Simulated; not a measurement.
The calculation's input:

```
crystal:
  periodic: [false, false, false]
  atoms:
    - {symbol: Si, position_ang: [-0.297006, 1.121515, -0.170541]}
    - {symbol: H, position_ang: [0.640867, -2.602223, -1.925900]}
    - {symbol: H, position_ang: [0.820143, 0.585231, -0.959780]}
    - {symbol: H, position_ang: [-1.478825, 0.241540, -0.036503]}
    - {symbol: O, position_ang: [-0.712475, 2.527266, -0.894266]}
    - {symbol: H, position_ang: [0.923854, -0.725792, 1.813293]}
    - {symbol: F, position_ang: [0.213622, 1.435614, 1.321622]}
    - {symbol: H, position_ang: [0.777220, -2.290914, -1.259920]}
    - {symbol: O, position_ang: [0.660903, -1.376074, 1.155603]}
    - {symbol: H, position_ang: [-1.512626, 2.973192, -0.614838]}
    - {symbol: H, position_ang: [-0.035778, -1.889253, 1.571430]}
basis:
  gaussian: {orbitals: def2-TZVPP}
hamiltonian: {xc: pbe0, dispersion: d4}
output: {orbitals: {seedname: orbitals}}
```

Launched as:

```sh
dft run in.yaml --threads 4 --pin off --events-out ev --progress --plain --max-ram 9574MiB
```

The product side of a reaction path; geometry: PBE0-D4/def2-TZVP.

All numbers below come from RKS PBE0-D4/def2-TZVPP.

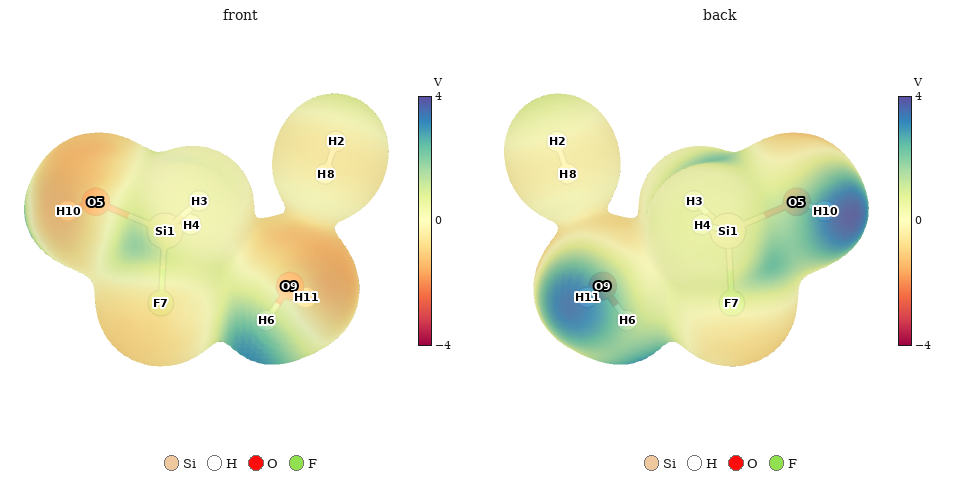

FH$_{3}$OSi···H$_{2}$···H$_{2}$O. The electrostatic potential painted on the density surface at 0.004 e/bohr³, seen from the front and from behind; the colour scale runs from red (negative) to blue (positive).

Q: Which sites attract a positive test charge, and which a negative one?

A: A positive charge is drawn to the negative regions and a negative charge to the positive ones. The most negative region (about −1.5 V) lies over O9, the most positive (about +3.6 V) over H10. O9 is a likely acceptor of a hydrogen bond.

Cost: the PBE0-D4/def2-TZVPP run behind this (11 atoms in its input) took 1 s on 4 threads of Intel Xeon 6975P-C. The host was shared, so the time is rough. The program was a development build.
